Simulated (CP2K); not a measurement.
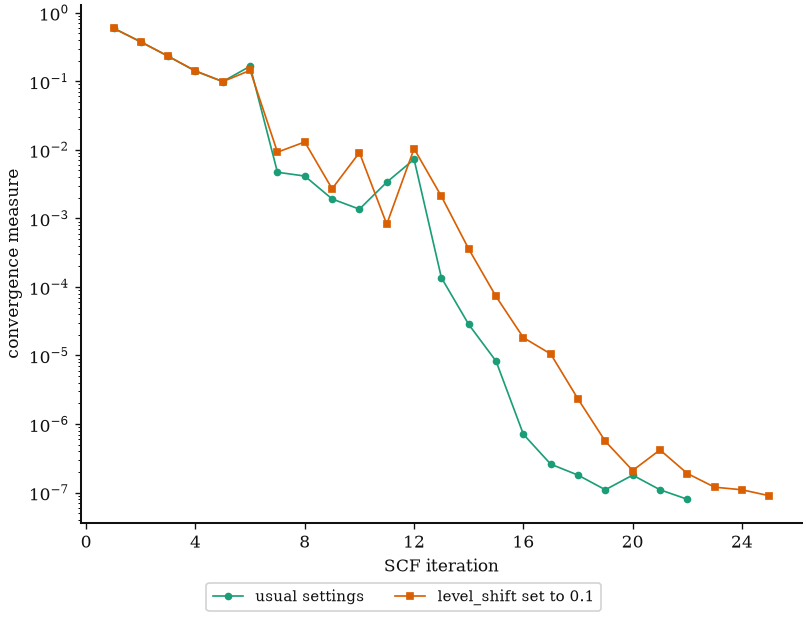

Two SCF runs that differ in one setting.
- system: BBrH2 (SMILES BBr)
- method: CP2K 2026.2, RHF PM3

### How did each SCF end?

“usual settings” converged in 22 iterations. “level_shift set to 0.1” converged in 25 iterations. A level shift pushes the empty orbitals up, which shortens each step: safer, but slower. Both end at the same energy within 1 meV.

Run times: of two timed runs behind this (inputs of 4 atoms), the shorter took 0.93 s of wall time and the longer 0.95 s, on one thread of Intel Xeon 6975P-C (Granite Rapids). The hosts were shared with other jobs, which can slow a run.
